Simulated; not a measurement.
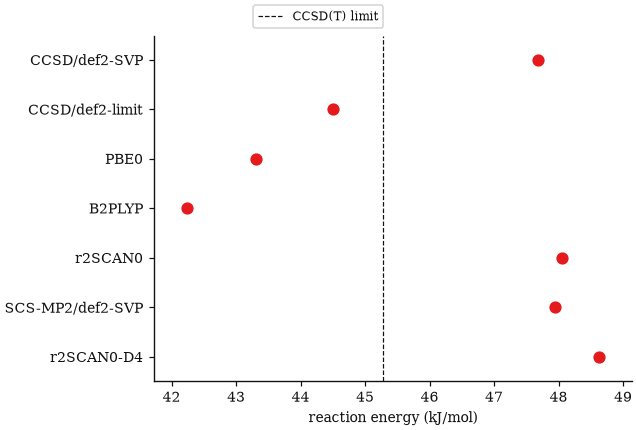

Electronic reaction energy of CH₇BN₂ (CB(N)N) + CH₇BO₂Si (OCOB[SiH3]) → CH₇BN₂O (NB(N)CO) + CH₇BOSi (COB[SiH3]) (SMILES in brackets) at several levels (functionals in def2-TZVPP unless a basis is named), isolated molecules at PBE0-D4 triple-zeta geometries, minima by their frequencies, no zero-point or thermal terms. The line is frozen-core CCSD(T) at the basis limit (MP2 extrapolated from triple and quadruple zeta, plus CCSD(T) less MP2 in a smaller set). B2PLYP holds a correlation term that converges slowly with the basis, so part of the distance to the limit is basis error. No dispersion term is added to PBE0, B2PLYP and r2SCAN0. The distance of CCSD/def2-SVP and SCS-MP2/def2-SVP to the limit includes basis error.

Q: What range do the values span, the line included?

A: From 42.2 kJ/mol (B2PLYP) to 48.6 kJ/mol (r2SCAN0-D4).

Q: What do zero-point energy and temperature add?

A: Zero-point change 0.0 kJ/mol; at 298.15 K and 1 bar the CCSD(T) limit plus thermal terms gives an enthalpy of reaction of 45.8 and a free energy of 46.0 kJ/mol (harmonic PBE0-D4 modes, ideal gas).

Caveats: one conformer of each flexible molecule.
